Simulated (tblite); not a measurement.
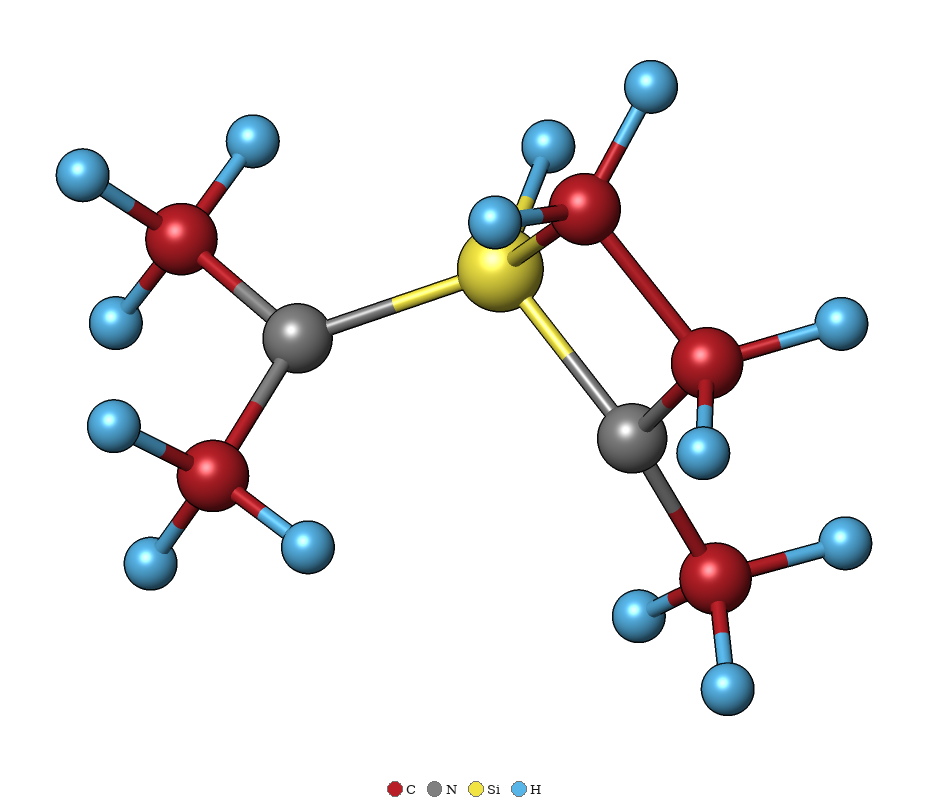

Figure made from data computed with tblite.

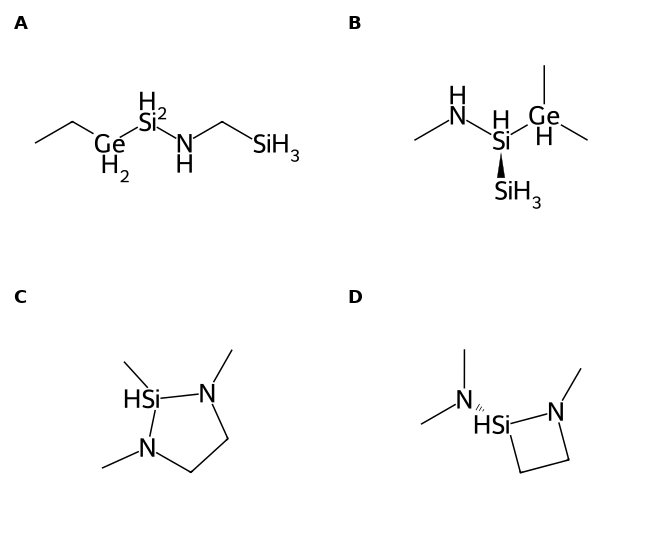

**Which structural formula matches the 3D model?**

D, `CN(C)[Si@H]1CCN1C`.

Cost: 4 timed runs behind this (inputs of 22 atoms) took 1.6 to 2.1 s of wall time each, on one thread of Arm Neoverse N1. The hosts were shared with other jobs, which can slow a run.
